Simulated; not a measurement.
**C2H7N (SMILES CNC) at revPBE/cc-pVDZ**

Aim: the electronic atomisation energy of C2H7N at revPBE/cc-pVDZ, from 4 runs. 

The calculation is run with an electronic-structure code.

53 further runs of the same task are left out: 53 set aside as unsound or not needed.

**1. The structure to begin with**

C2H7N: 10 atoms, total charge 0, spin state singlet. SMILES: `CNC`. The coordinates come from a PBE0-D4/def2-TZVP relaxation.

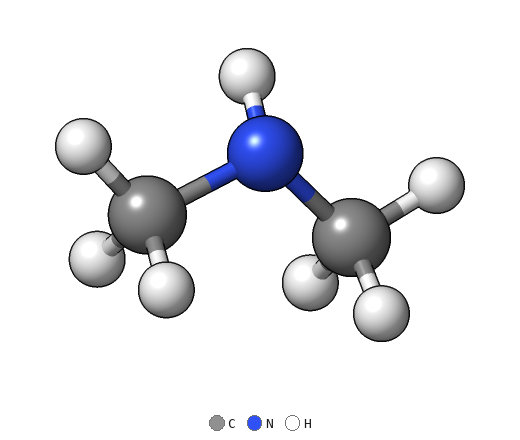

Viewed from a chosen angle; carbon grey, nitrogen blue, hydrogen white.

**2. The energy at revPBE/cc-pVDZ**

molecule.yaml

```yaml
crystal:
  periodic: [false, false, false]
  atoms:
    - {symbol: C, position_ang: [-0.856700, 0.407300, -0.748800]}
    - {symbol: "N", position_ang: [-0.459900, -0.174400, 0.512500]}
    - {symbol: C, position_ang: [0.945800, -0.503900, 0.558500]}
    - {symbol: H, position_ang: [-1.910600, 0.690500, -0.714000]}
    - {symbol: H, position_ang: [-0.740700, -0.334800, -1.544500]}
    - {symbol: H, position_ang: [-0.268400, 1.295100, -1.038900]}
    - {symbol: H, position_ang: [-0.689100, 0.456900, 1.268600]}
    - {symbol: H, position_ang: [1.158300, -1.294800, -0.167100]}
    - {symbol: H, position_ang: [1.207400, -0.885700, 1.547500]}
    - {symbol: H, position_ang: [1.613700, 0.343700, 0.326200]}
basis:
  gaussian:
    orbitals: cc-pVDZ
accuracy: high
hamiltonian:
  xc: {name: revPBE}
output: {orbitals: {seedname: orbitals}}
```

Run with:

```console
dft run molecule.yaml --threads 1 --pin off --max-ram 3480MiB --events-out events.jsonl --progress --plain --runs-dir runs
```

Log:

```text
Warning: RAYON_NUM_THREADS=1 ignored (pool sized by the plan → 1); use --threads N
Functional definition: revPBE
  name "revPBE"
  parameter kappa = 1.245
  parameter beta = 0.06672455060314922
  exchange = pbe_x(kappa = kappa, mu = beta*pi^2/3)
  correlation = pbe_c(beta = beta)
1911 factors; integrals over basis functions are off by at most 3.4e-9 eV
mean field evaluation 1: about -3668.2158 eV, gradient 5.9e1 eV
mean field evaluation 2: about -3654.2778 eV, gradient 9.4e1 eV
mean field evaluation 4: about -3676.7230 eV, gradient 5.8e0 eV
mean field evaluation 8: about -3676.7820 eV, gradient 3.7e-2 eV
mean field evaluation 16: about -3676.7820 eV, gradient 2.7e-7 eV
mean field -3676.78195937 eV, -135.1192447947 hartree, gradient 3.4e-8 eV, S^2 0.000000; 0 other end points of the search recorded, 0 dependent functions left out
reference -3676.78196340 eV, -135.1192449426 hartree; 13, 13 occupied and 64, 64 virtual orbitals, 1911 factors
Total energy: -3676.78196340 eV, -135.1192449426 hartree
```

Wall time 4.5 s (1 thread of Arm Neoverse V1, shared host); peak memory 0.2 GiB.

**3. The C atom at the same level**

job.yaml

```yaml
crystal:
  periodic: [false, false, false]
  atoms:
    - symbol: C
      position_ang: [0.000000, 0.000000, 0.000000]
basis:
  gaussian:
    orbitals: cc-pVDZ
magnetization:
  spin_polarized: true
  initial_magnetization: 2
hamiltonian:
  xc: {name: revPBE}
total_charge: 0
accuracy: high
```

Run with:

```console
dft run job.yaml --threads 1 --pin off --max-ram 3480MiB --events-out events.jsonl --progress --plain --runs-dir runs
```

Log (excerpt; [...] marks lines left out):

```text
Warning: RAYON_NUM_THREADS=1 ignored (pool sized by the plan → 1); use --threads N
[... 6 set-up lines as earlier in the session ...]
96 factors; integrals over basis functions are off by at most 1.3e-9 eV
mean field evaluation 1: about -1029.4898 eV, gradient 4.6e0 eV
mean field evaluation 2: about -1029.5988 eV, gradient 2.3e0 eV
mean field evaluation 4: about -1029.6381 eV, gradient 2.3e-1 eV
mean field evaluation 8: about -1029.6381 eV, gradient 2.5e-5 eV
mean field evaluation 16: about -1029.5217 eV, gradient 4.1e0 eV
mean field evaluation 32: about -1029.6385 eV, gradient 6.3e-2 eV
mean field -1029.63814786 eV, -37.8385040201 hartree, gradient 2.7e-9 eV, S^2 2.002127; 2 other end points of the search recorded, 0 dependent functions left out
reference -1029.63815001 eV, -37.8385040991 hartree; 4, 2 occupied and 10, 12 virtual orbitals, 96 factors
Total energy: -1029.63815001 eV, -37.8385040991 hartree
```

Run time: 0.54 s. Hardware: 1 thread of Arm Neoverse V1, shared host.

**4. The H atom at the same level**

molecule.yaml

```yaml
crystal:
  periodic: [false, false, false]
  atoms:
    - {symbol: H, position_ang: [0.000000, 0.000000, 0.000000]}
basis:
  gaussian: {orbitals: cc-pVDZ}
magnetization: {spin_polarized: true, initial_magnetization: 1}
hamiltonian: {xc: {name: revPBE}}
accuracy: high
```

Run the same way, it converges to -0.50319 Eh (log not shown).

**5. The N atom**

input.yaml

```yaml
basis:
  gaussian: {orbitals: cc-pVDZ}
crystal:
  periodic: [false, false, false]
  atoms:
    - {symbol: "N", position_ang: [0.000000, 0.000000, 0.000000]}
magnetization: {spin_polarized: true, initial_magnetization: 3}
hamiltonian: {xc: {name: revPBE}}
accuracy: high
```

Run with:

```console
dft run input.yaml --threads 1 --pin off --max-ram 3480MiB --events-out events.jsonl --progress --plain --runs-dir runs
```

Log (excerpt; [...] marks lines left out):

```text
Warning: RAYON_NUM_THREADS=1 ignored (pool sized by the plan → 1); use --threads N
[... 6 set-up lines as earlier in the session ...]
96 factors; integrals over basis functions are off by at most 1.2e-9 eV
mean field evaluation 1: about -1484.8246 eV, gradient 6.1e0 eV
mean field evaluation 2: about -1484.9175 eV, gradient 4.4e0 eV
mean field evaluation 4: about -1485.0126 eV, gradient 9.2e-3 eV
mean field evaluation 8: about -1485.0120 eV, gradient 2.5e-5 eV
mean field -1485.01201977 eV, -54.5731851492 hartree, gradient 7.1e-9 eV, S^2 3.751364; 0 other end points of the search recorded, 0 dependent functions left out
reference -1485.01202142 eV, -54.5731852101 hartree; 5, 2 occupied and 9, 12 virtual orbitals, 96 factors
Total energy: -1485.01202142 eV, -54.5731852101 hartree
```

Wall time 0.26 s (1 thread of Arm Neoverse V1, shared host).

**6. Summary of results**

Level: revPBE/cc-pVDZ.

| quantity | value |
| --- | --- |
| molecule: total energy | -135.11924 Eh |
| molecule: HOMO energy | -4.58 eV |
| molecule: LUMO energy | 1.19 eV |
| molecule: HOMO–LUMO gap | 5.77 eV |
| C atom: total energy | -37.83850 Eh |
| C atom: ⟨S²⟩ | 2.002 |
| H atom: total energy | -0.50319 Eh |
| H atom: ⟨S²⟩ | 0.750 |
| N atom: total energy | -54.57319 Eh |
| N atom: ⟨S²⟩ | 3.751 |
| electronic atomisation energy | 36.646 eV |

What this shows: Taking the molecule apart into free atoms costs 36.65 eV (845 kcal/mol), before zero-point energy and without spin-orbit coupling.
